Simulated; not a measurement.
## The stack of 1T-HfO2 under 2H-MoSSe, upper layer turned by 180° between two gates

Aim: charge, voltage and capacitance of the stack of 1T-HfO2 under 2H-MoSSe, upper layer turned by 180° in a field-effect set-up.

Method: plane-wave DFT, PBE-D3(BJ), built-in PAW.

### Step 1. The starting structure

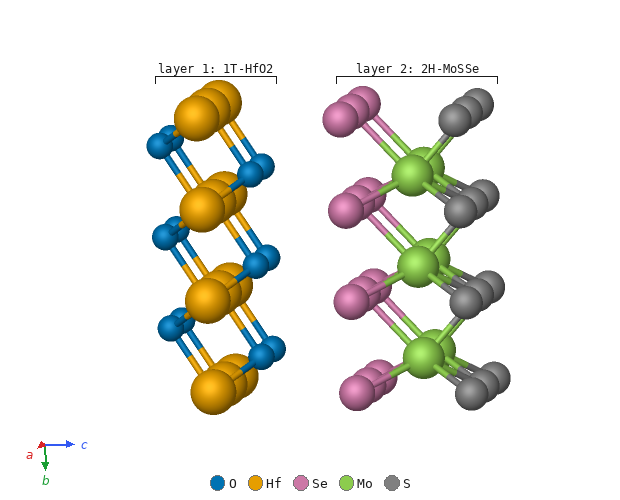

The starting structure, seen from the side, with the c axis across the page (oxygen blue, hafnium orange, selenium pink, molybdenum green, sulfur grey). 2×3×1 cells are drawn. Bonds to atoms that aren't drawn are left out. Some periodic images of atoms are drawn too.

The cell holds 6 atoms: 2 O, 1 Hf, 1 Se, 1 Mo and 1 S. Its edges and angles: a = 3.245 Å, b = 3.245 Å, c = 48.812 Å, α = 90.0°, β = 90.0°, γ = 120.0°. Regions: layer 1: 1T-HfO2, 3 atoms (2 O and 1 Hf); layer 2: 2H-MoSSe, 3 atoms (1 Se, 1 Mo and 1 S). Vacuum lies along c.

As a file:

```cif
data_structure
_symmetry_space_group_name_H-M 'P 1'
_symmetry_Int_Tables_number 1
_cell_length_a 3.2450
_cell_length_b 3.2450
_cell_length_c 48.8117
_cell_angle_alpha 90.000
_cell_angle_beta 90.000
_cell_angle_gamma 120.000
_cell_volume 445.13
loop_
_atom_site_label
_atom_site_type_symbol
_atom_site_fract_x
_atom_site_fract_y
_atom_site_fract_z
_atom_site_occupancy
O1 O 0.66667 0.33333 0.40871 1
Hf2 Hf 0.00000 0.00000 0.43451 1
O3 O 0.33333 0.66667 0.46031 1
Se4 Se 0.00000 0.00000 0.52177 1
Mo5 Mo 0.33333 0.66667 0.55882 1
S6 S 0.00000 0.00000 0.59129 1
```

### Step 2. Relaxation

The starting cell is a guess, so the in-plane lattice and the atoms are relaxed first, with the slab cut off from its images along the normal.

File input.yaml:

```yaml
crystal:
  lattice:
    - [3.245, 0.0, 0.0]
    - [-1.6225, 2.8102524353, 0.0]
    - [0.0, 0.0, 48.8116622518]
  atoms:
    - { symbol: O, position: [0.6666666667, 0.3333333333, 0.4087138008] }
    - { symbol: Hf, position: [0.0, 0.0, 0.4345128696] }
    - { symbol: O, position: [0.3333333333, 0.6666666667, 0.4603119385] }
    - { symbol: Se, position: [0.0, 0.0, 0.5217726604] }
    - { symbol: Mo, position: [0.3333333333, 0.6666666667, 0.5588217054] }
    - { symbol: S, position: [0.0, 0.0, 0.5912861992] }
  periodic: [true, true, false]
kpoints:
  mp_grid: { grid: [12, 12, 1] }
hamiltonian:
  xc: pbe
  dispersion: d3bj
scf:
  occupations: { method: fermi_dirac, width: 0.05 }
  convergence: { dr2_threshold: 1.0e-09 }
relax:
  f_tol: 0.004
  max_steps: 90
  cell: {}
output:
  write_potential: true
  write_density: true
  volumetric_format: npy
```

Launch:

```
$ dft run input.yaml --threads 4 --pin off --max-ram 6144MiB --backend cpu --events-out ev --progress --plain --runs-dir out
```

Numbers of over 12 decimals in the logs are rounded to 6 here.

Output:

```text
Warning: relax.cell: scf.convergence.dr2_threshold = 1e-9 eV is looser than the 1.67761323772e-10 eV advised for a relaxation that steers and ends on the stress (1e-10 eV for each atom of the cell: 6, times the square of relax.cell.stress_2d_tol = 0.05 N/m over 18.9 Å (the atoms' height at the walk's start and 5 Å past either face), 2.644e-2 GPa, over a crystal's default 0.05). What an SCF threshold leaves in a stress goes as its square root, and in the free energy as the threshold itself, and one threshold admits the most on a small cell: [figures from the program's tests cut] Set scf.convergence.dr2_threshold to 1.67761323772e-10 eV or tighter. [rest of the remark cut]
Engine: dft, aarch64-unknown-linux-gnu
Pseudopotentials: kind: paw
Pseudopotential: O, paw, valence charge 6, recommended cutoff 420 eV (normal), O.paw
Pseudopotential: Hf, paw, valence charge 26, recommended cutoff 420 eV (normal), Hf.paw
Pseudopotential: Se, paw, valence charge 16, recommended cutoff 420 eV (normal), Se.paw
Pseudopotential: Mo, paw, valence charge 14, recommended cutoff 420 eV (normal), Mo.paw
Pseudopotential: S, paw, valence charge 6, recommended cutoff 420 eV (normal), S.paw
Functional definition: PBE
  parameter kappa = 0.804
  parameter beta = 0.066725
  exchange = pbe_x(kappa = kappa, mu = beta*pi^2/3)
  correlation = pbe_c(beta = beta)
Crystal: 6 atoms, lattice volume = 445.127 Å³
Basis set: ecut = 420 eV, 8863 PW (Γ), exchange–correlation on 48×48×720 points (8 copies of the dense FFT grid, shifted against one another)
Bands: 45, of which v1, the nominal top of the filled ones, is band 37 counted from 1 (36 counted from 0)
Symmetry: 6 space group operations
Space group: P3m1 (ITA 156), of the structure as read, at distance tolerance 7.6e-5 Å
k-points: 19 of 144 (time reversal used)
Non-local potential: O, projectors of the file, l = 0: 2, l = 1: 2, l = 2: 1
Non-local potential: Hf, projectors of the file, l = 0: 3, l = 1: 2, l = 2: 2, l = 3: 3
Non-local potential: Se, projectors of the file, l = 0: 2, l = 1: 2, l = 2: 3, l = 3: 1
Non-local potential: Mo, projectors of the file, l = 0: 3, l = 1: 2, l = 2: 2, l = 3: 1
Non-local potential: S, projectors of the file, l = 0: 2, l = 1: 2, l = 2: 2
PAW form: soft (Blöchl's): semilocal exchange-correlation on the pseudo side does not see the compensation charge
PAW one-centre angular grid: O, 110 points (default); XC on 64 Gauss nodes
PAW one-centre angular grid: Hf, 590 points (default); XC on 64 Gauss nodes
PAW one-centre angular grid: Se, 590 points (default); XC on 64 Gauss nodes
PAW one-centre angular grid: Mo, 590 points (default); XC on 64 Gauss nodes
PAW one-centre angular grid: S, 110 points (default); XC on 64 Gauss nodes
Initial density: superposition of atomic densities (neutral atoms: chi_scale 0, normalization atom), corrected by the library's trained network
Initial wavefunctions: pseudopotential atomic-orbital guess
Functional: x = pbe(κ = 0.804, μ = 0.219515), c = pbe(β = 0.066725)
SCF iter   1: F=—  HF=-28190.682261 eV  |F-HF|=—  |Δ(HF+E_count)|=         —  Δρ=2.84e-3  dr2=1.96e-1  ethr=1.77e-3  ⟨swp⟩=15.0  Hψ=5455  notcnv=0  defer=3
preconditioner: auto → Resta (q_TF=auto, 2.023 Å⁻¹)  ε∞=2.2  [insulator: Δε(μ)=1.487 eV  Ē_g=11.046 eV  σ=0.050 eV  W_gap=1.00  n_scr=30 (ndim 8)  ℏωp=12.2 eV  f_vac=0.754  D(μ)=0.00/eV (n_scr^D=0)  ε∞_Penn≈2.2  vacuum switching on, ρ_ref=8.8e-3 e/Å³]
SCF iter   2: F=—  HF=-28190.634288 eV  |F-HF|=—  |Δ(HF+E_count)|=   4.80e-2  Δρ=2.90e-3  dr2=7.02e-2  ethr=2.65e-4  ⟨swp⟩=4.0  Hψ=1887  notcnv=0  defer=32
preconditioner: auto → LDOS  [insulator: Δε(μ)=0.326 eV  Ē_g=11.212 eV  σ=0.050 eV  W_gap=0.92  n_scr=30 (ndim 8)  ℏωp=12.2 eV  f_vac=0.754  D(μ)=0.08/eV (n_scr^D=2)  ε∞_Penn≈2.2  β→1.0]
SCF iter   3: F=—  HF=-28190.655538 eV  |F-HF|=—  |Δ(HF+E_count)|=   2.13e-2  Δρ=5.38e-3  dr2=3.33e-1  ethr=9.49e-5  ⟨swp⟩=4.1  Hψ=2011  notcnv=0  defer=26  recentre
SCF iter   4: F=—  HF=-28190.628334 eV  |F-HF|=—  |Δ(HF+E_count)|=   2.72e-2  Δρ=1.33e-3  dr2=1.97e-1  ethr=9.49e-5  ⟨swp⟩=4.0  Hψ=1783  notcnv=0  defer=25
SCF iter   5: F=—  HF=-28190.622928 eV  |F-HF|=—  |Δ(HF+E_count)|=   5.41e-3  Δρ=4.51e-4  dr2=3.29e-3  ethr=9.49e-5  ⟨swp⟩=1.8  Hψ=1224  notcnv=0  defer=26
SCF iter   6: F=—  HF=-28190.622860 eV  |F-HF|=—  |Δ(HF+E_count)|=   6.73e-5  Δρ=1.19e-4  dr2=3.81e-4  ethr=4.45e-6  ⟨swp⟩=3.2  Hψ=1405  notcnv=0  defer=26
SCF iter   7: F=—  HF=-28190.622875 eV  |F-HF|=—  |Δ(HF+E_count)|=   1.46e-5  Δρ=1.11e-4  dr2=2.64e-4  ethr=5.14e-7  ⟨swp⟩=3.4  Hψ=1584  notcnv=0  defer=26
SCF iter   8: F=—  HF=-28190.622854 eV  |F-HF|=—  |Δ(HF+E_count)|=   2.12e-5  Δρ=3.69e-5  dr2=2.37e-5  ethr=3.57e-7  ⟨swp⟩=2.6  Hψ=1025  notcnv=0  defer=26
SCF iter   9: F=—  HF=-28190.622878 eV  |F-HF|=—  |Δ(HF+E_count)|=   2.46e-5  Δρ=1.55e-5  dr2=2.70e-5  ethr=3.20e-8  ⟨swp⟩=3.4  Hψ=1656  notcnv=0  defer=26
SCF iter  10: F=—  HF=-28190.622874 eV  |F-HF|=—  |Δ(HF+E_count)|=   3.77e-6  Δρ=5.83e-6  dr2=2.23e-6  ethr=3.20e-8  ⟨swp⟩=1.5  Hψ=968  notcnv=0  defer=26
SCF iter  11: F=—  HF=-28190.622738 eV  |F-HF|=—  |Δ(HF+E_count)|=   1.36e-4  Δρ=2.78e-6  dr2=3.85e-7  ethr=3.01e-9  ⟨swp⟩=2.4  Hψ=1303  notcnv=0  defer=26
SCF iter  12: F=—  HF=-28190.622738 eV  |F-HF|=—  |Δ(HF+E_count)|=   5.99e-8  Δρ=1.20e-6  dr2=9.72e-9  ethr=5.20e-10  ⟨swp⟩=2.4  Hψ=1418  notcnv=0  defer=26
SCF iter  13: F=—  HF=-28190.622738 eV  |F-HF|=—  |Δ(HF+E_count)|=   1.09e-8  Δρ=3.31e-7  dr2=1.19e-9  ethr=1.31e-11  ⟨swp⟩=3.6  Hψ=2084  notcnv=0  defer=26
SCF iter  14: F=-28190.622738 eV  HF=-28190.622738 eV  |F-HF|=2.47e-10  |Δ(HF+E_count)|=   1.81e-9  Δρ=2.02e-7  dr2=3.32e-10  ethr=1.35e-12  ⟨swp⟩=12.4  Hψ=7165  notcnv=0
SCF 1 converged in 14 iterations: F = -28190.622738 eV  dr2 = 3.32e-10
  greatest PAW one-centre occupation: 1.000 electrons in one spin orbital (limit 2), on the Se atom at site 3 (counted from 0), in its partial waves of l = 2
relax step   1: F+E_penalty+E_count = -28190.62273825 eV  Δ(F+E_penalty+E_count) = +0.000e0 eV  max|allowed force component| = 4.067e0 eV/Å  Δτ_max = 0.0000 Å  P = -11.883 N/m  Ω = 445.127 Å³  fix = [c, alpha, beta]  reactions: c -0.000 N/m  (14 SCF iters, accepted)
Crystal: 6 atoms, lattice volume = 442.141 Å³
Basis set: ecut = 420 eV, 8803 PW (Γ), exchange–correlation on 48×48×720 points (8 copies of the dense FFT grid, shifted against one another)
Initial density: handed on by an earlier stage of this run
Initial wavefunctions: those handed on with the density
iter 1 solved again at ethr=6.79e-4 eV; its pass at ethr=3.10e-3 eV (dr2=5.03e-1 eV) is discarded
[...]
SCF iter  15: F=-28192.002093 eV  HF=-28192.002093 eV  |F-HF|=5.24e-10  |Δ(HF+E_count)|=  3.42e-10  Δρ=1.31e-7  dr2=1.32e-10  ethr=1.35e-12  ⟨swp⟩=11.6  Hψ=6338  notcnv=0
SCF 3 converged in 15 iterations: F = -28192.002093 eV  dr2 = 1.32e-10
relax step   3: F+E_penalty+E_count = -28192.00209310 eV  Δ(F+E_penalty+E_count) = -1.423e-1 eV  max|allowed force component| = 5.491e-1 eV/Å  Δτ_max = 0.1929 Å  P = +2.938 N/m  Ω = 437.138 Å³  energy of the carried Pulay correction = +3.224e-3 eV  fix = [c, alpha, beta]  reactions: c +0.000 N/m  (15 SCF iters, accepted)
[...]
relax step   4: F+E_penalty+E_count = -28192.03291636 eV  Δ(F+E_penalty+E_count) = -3.082e-2 eV  max|allowed force component| = 8.305e-2 eV/Å  Δτ_max = 0.1943 Å  P = -0.222 N/m  Ω = 442.499 Å³  energy of the carried Pulay correction = +1.054e-3 eV  fix = [c, alpha, beta]  reactions: c -0.000 N/m  (15 SCF iters, accepted)
[...]
relax step   5: F+E_penalty+E_count = -28192.03352937 eV  Δ(F+E_penalty+E_count) = -6.130e-4 eV  max|allowed force component| = 1.026e-2 eV/Å  Δτ_max = 0.0283 Å  P = -0.049 N/m  Ω = 442.081 Å³  energy of the carried Pulay correction = +1.222e-3 eV  fix = [c, alpha, beta]  reactions: c -0.000 N/m  (12 SCF iters, accepted)
[...]
relax step   6: F+E_penalty+E_count = -28192.03369004 eV  Δ(F+E_penalty+E_count) = -1.607e-4 eV  max|allowed force component| = 7.947e-3 eV/Å  Δτ_max = 0.0124 Å  P = +0.069 N/m  Ω = 441.902 Å³  energy of the carried Pulay correction = +1.294e-3 eV  fix = [c, alpha, beta]  reactions: c +0.000 N/m  (10 SCF iters, accepted)
[...]
relax step   7: F+E_penalty+E_count = -28192.03365233 eV  Δ(F+E_penalty+E_count) = +3.772e-5 eV  max|allowed force component| = 7.775e-3 eV/Å  Δτ_max = 0.0016 Å  P = +0.023 N/m  Ω = 442.019 Å³  energy of the carried Pulay correction = +1.247e-3 eV  fix = [c, alpha, beta]  reactions: c +0.000 N/m  (8 SCF iters, accepted)
[...]
relax step   8: F+E_penalty+E_count = -28192.03365148 eV  Δ(F+E_penalty+E_count) = +8.526e-7 eV  max|allowed force component| = 1.393e-3 eV/Å  Δτ_max = 0.0006 Å  P = +0.009 N/m  Ω = 442.028 Å³  energy of the carried Pulay correction = +1.243e-3 eV  fix = [c, alpha, beta]  reactions: c +0.000 N/m  (7 SCF iters, accepted)
Initial wavefunctions: pseudopotential atomic-orbital guess (no wavefunctions were taken with the density)
iter 1 solved again at ethr=1.71e-7 eV; its pass at ethr=3.10e-3 eV (dr2=1.27e-4 eV) is discarded
SCF iter   1: F=—  HF=-28192.032519 eV  |F-HF|=—  |Δ(HF+E_count)|=         —  Δρ=2.06e-5  dr2=2.69e-7  ethr=1.71e-7  ⟨swp⟩=6.6  Hψ=10532  notcnv=0
preconditioner: auto → Resta (q_TF=auto, 2.025 Å⁻¹)  ε∞=2.1  [insulator: Δε(μ)=1.613 eV  Ē_g=11.634 eV  σ=0.050 eV  W_gap=1.00  n_scr=30 (ndim 8)  ℏωp=12.2 eV  f_vac=0.770  D(μ)=0.00/eV (n_scr^D=0)  ε∞_Penn≈2.1  vacuum switching on, ρ_ref=9.8e-3 e/Å³]
SCF iter   2: F=—  HF=-28192.032351 eV  |F-HF|=—  |Δ(HF+E_count)|=   1.69e-4  Δρ=1.01e-5  dr2=1.28e-7  ethr=3.64e-10  ⟨swp⟩=4.6  Hψ=2666  notcnv=0
SCF iter   3: F=—  HF=-28192.032351 eV  |F-HF|=—  |Δ(HF+E_count)|=   9.02e-8  Δρ=5.16e-6  dr2=2.63e-8  ethr=1.73e-10  ⟨swp⟩=3.0  Hψ=1434  notcnv=0
SCF iter   4: F=—  HF=-28192.032351 eV  |F-HF|=—  |Δ(HF+E_count)|=   2.91e-8  Δρ=9.79e-7  dr2=2.38e-8  ethr=3.55e-11  ⟨swp⟩=3.3  Hψ=1774  notcnv=0
SCF iter   5: F=—  HF=-28192.032351 eV  |F-HF|=—  |Δ(HF+E_count)|=   1.31e-9  Δρ=5.65e-7  dr2=2.13e-9  ethr=3.21e-11  ⟨swp⟩=2.5  Hψ=1073  notcnv=0
SCF iter   6: F=-28192.032351 eV  HF=-28192.032351 eV  |F-HF|=4.40e-10  |Δ(HF+E_count)|=  8.37e-11  Δρ=2.27e-7  dr2=9.93e-11  ethr=1.35e-12  ⟨swp⟩=17.9  Hψ=7529  notcnv=0
SCF 9 converged in 6 iterations: F = -28192.032351 eV  dr2 = 9.93e-11
relax step   9: F+E_penalty+E_count = -28192.03235081 eV  Δ(F+E_penalty+E_count) = +1.301e-3 eV  max|allowed force component| = 1.425e-3 eV/Å  Δτ_max = 0.0000 Å  P = -0.009 N/m  Ω = 442.028 Å³  fix = [c, alpha, beta]  reactions: c -0.000 N/m  stress off target by 8.56e-3 N/m on what of the cell is left free  SCF on the basis re-selected at this cell (its energy is not comparable with the rows above)  (6 SCF iters)
basis re-selected at this cell: Δ(F+E_penalty+E_count) = +1.301e-3 eV, ΔP = -0.018 N/m vs the last step (what re-selecting the basis moved, of the pressure what is left beyond the Pulay correction that the steps carried, after the strain that the cell walked since its last selection, with what the two solves' SCF thresholds leave and, on support functions, any second-order correction that the steps lacked; it is no m [...]
WARN: The output density's exchange-correlation potential varies sharply where the density is thin. Do not read a vacuum level from v_tot or v_xc, or from such a field of the output density. On a cell that repeats whose density bears no net charge and no dipole along the vacuum's axis use v_es (v_loc + v_h of the components); under efield.dipole_correction with no amplitude use v_es + v_field, which holds any externa [...]
SCF converged after 6 iterations
Free energy (F): -28192.032351 eV
Harris-Foulkes:  -28192.032351 eV  (|F-HF|=4.40e-10)
Internal energy: -28192.032351 eV  (E = F + TS)
E sigma→0 (E₀):  -28192.032351 eV
Fermi energy:    -4.895255 eV
--- Per-component energies (eV) ---
  E_band       = -1930.507640
  E_kinetic    = 1438.674585
  E_local      = -507781.301875  (includes V_loc(G=0)·N_el)
  E_nonlocal   = -1571.445341
  E_hartree    = 252715.078158
  E_xc         = -833.013314
  E_vxc        = -869.910391  (∫ρ·V_xc dr)
  E_paw        = -12956.206150  (= ΣΔE_a)
  E_vpaw       = 1423.314603  (= ΣTr[D̂ρ^β])
  E_aug_tail   = 0.004386  (compensation charges beyond the density's cutoff)
  E_ewald      = 240797.770567
  E_disp       = -1.593366  (pairwise vdW)
  E_smearing   = -0.000000  (= −TS)
  E_closure    = -0.000000  (closes the sum)
  Σ components = -28192.032351   (vs F -28192.032351, Δ=0.00e0)
--- Forces (eV/Å), atoms counted from 1 ---
  atom   1  O      0.00000000     0.00000000    -0.00017911
  atom   2  Hf     0.00000000    -0.00000000     0.00031004
  atom   3  O      0.00000000    -0.00000000    -0.00018173
  atom   4  Se     0.00000000     0.00000000    -0.00142518
  atom   5  Mo     0.00000000     0.00000000     0.00106230
  atom   6  S     -0.00000000     0.00000000     0.00041428
  max |Σ_I F_I| component: 6.00e-7 eV/Å
--- 2D stress c σ (N/m, compression-positive) ---
       -0.008556       0.000000      -0.000000
        0.000000      -0.008556       0.000000
       -0.000000       0.000000      -0.000000
  P = ½ c Tr σ = -0.0086 N/m
--- Band table (eV; the first three rows and the last of 19) ---
  k-point 0: bands = [... 33 lower, -7.3713, -6.9123, -6.9123, -5.7251, -3.0520, -3.0520, -2.8704, -2.8704, ... 4 higher]
  k-point 1: bands = [... 33 lower, -7.6717, -7.0491, -6.7514, -5.7658, -3.0817, -3.0219, -2.9051, -2.8888, ... 4 higher]
  k-point 2: bands = [... 33 lower, -7.9546, -7.2835, -6.7751, -5.9770, -3.5167, -3.1349, -3.0830, -3.0331, ... 4 higher]
  k-point 18: bands = [... 33 lower, -8.8416, -8.5564, -7.8306, -5.7271, -4.1117, -3.1933, -2.8864, -2.2778, ... 4 higher]
  the weakly bound empty levels are not read free of the cell's end (no_gap_told)
--- Relaxed structure (8 steps of the walk, 8 accepted, 1 SCFs on fresh bases) ---
  F+E_penalty+E_count = -28192.03235081 eV   max|allowed force component| = 1.425e-3 eV/Å   (the final SCF, on the basis selected at the relaxed cell)
  cell:  # Å, volume = 442.0284 Å³
    - [3.233687, 0, 0]
    - [-1.616843, 2.800455, 0]
    - [0, 0, 48.8116622518]
  atoms:
    - { symbol: O, position: [0.666667, 0.333333, 0.419647] }
    - { symbol: Hf, position: [-1.0674338537032859e-17, -1.5180771384216872e-17, 0.439682] }
    - { symbol: O, position: [0.333333, 0.666667, 0.459532] }
    - { symbol: Se, position: [-1.3371392409053552e-17, -2.057487912825827e-17, 0.518551] }
    - { symbol: Mo, position: [0.333333, 0.666667, 0.553350] }
    - { symbol: S, position: [-1.4466512434311525e-17, -2.2765119178774198e-17, 0.584657] }
```

Wall time 1.7 min (4 threads of Arm Neoverse V2, shared host); peak memory 1 GiB.

The steps of the relaxation:

| step | energy less that of the first step (eV) | largest force component (eV/Å) | volume (Å³) |
| --- | --- | --- | --- |
| 1 | 0.0000 | 4.0668 | 445.13 |
| 2 | -1.2371 | 1.5234 | 442.14 |
| 3 | -1.3794 | 0.5491 | 437.14 |
| 4 | -1.4102 | 0.0831 | 442.50 |
| 5 | -1.4108 | 0.0103 | 442.08 |
| 6 | -1.4110 | 0.0079 | 441.90 |
| 7 | -1.4109 | 0.0078 | 442.02 |
| 8 | -1.4109 | 0.0014 | 442.03 |
| 9* | -1.4096 | 0.0014 | 442.03 |

Relaxation steps marked * repeat the geometry before them on a plane-wave basis chosen anew for their cell, so energy and pressure can jump there.

Forces are held to the 6 operations that the run works with; a distortion that breaks them can't arise in this run.

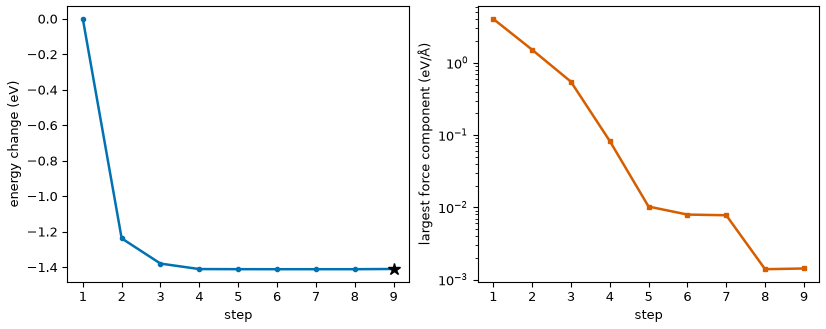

Energy and largest force along the relaxation. Stars mark steps on a basis chosen anew.

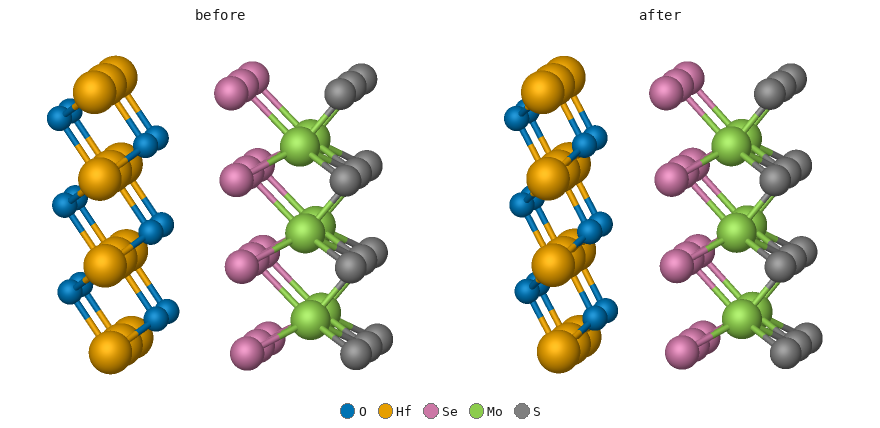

Before and after, at one scale. Bonds to atoms that aren't drawn are left out.

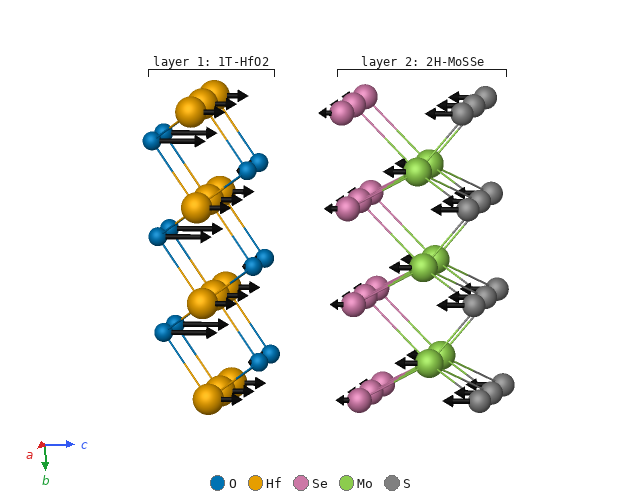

Displacements in the relaxation, exaggerated, measured against the changing cell; the longest in the cell stands for 0.53 Å. Bonds to atoms that aren't drawn are left out. 2×3×1 cells are drawn. Some periodic images of atoms are drawn too.

| cell as run | before | after | change |
| --- | --- | --- | --- |
| a (Å) | 3.245 | 3.234 | -0.3 % |
| b (Å) | 3.245 | 3.234 | -0.3 % |

The atoms that moved most (Å, along periodic axes as changes of fractional coordinates times the final cell, across vacuum about the mean position):

| atom | dx | dy | dz | length |
| --- | --- | --- | --- | --- |
| O1 | 0.000 | 0.000 | 0.534 | 0.534 |
| S6 | 0.000 | 0.000 | -0.324 | 0.324 |
| Mo5 | 0.000 | 0.000 | -0.267 | 0.267 |
| Hf2 | 0.000 | 0.000 | 0.252 | 0.252 |
| Se4 | 0.000 | 0.000 | -0.157 | 0.157 |
| O3 | 0.000 | 0.000 | -0.038 | 0.038 |

The relaxed structure:

```xyz
6
Lattice="3.2337 0.0000 0.0000 -1.6168 2.8005 0.0000 0.0000 0.0000 48.8117" Properties=species:S:1:pos:R:3
O     1.6168    0.9335   20.4837
Hf    0.0000    0.0000   21.4616
O     0.0000    1.8670   22.4305
Se    0.0000    0.0000   25.3113
Mo    0.0000    1.8670   27.0100
S     0.0000    0.0000   28.5381
```

The lattice constant a goes from 3.245 to 3.234 Å.

[end of part 1 of 3]

[Logs are printed without paths, hosts, clocks, repeated set-up lines and the standing remarks that a program may print on its own settings, such as how far it seeks lower states.]

[Hosts, paths, dates, database ids (printed as entryN), source tags and the programs' standing remarks are cut or masked in the printed files.]

[Maps of the electrostatic potential energy from the program leave out the sawtooth potential of an applied field or a dipole correction, so their vacuum need not be flat; planar profiles and work functions include it.]
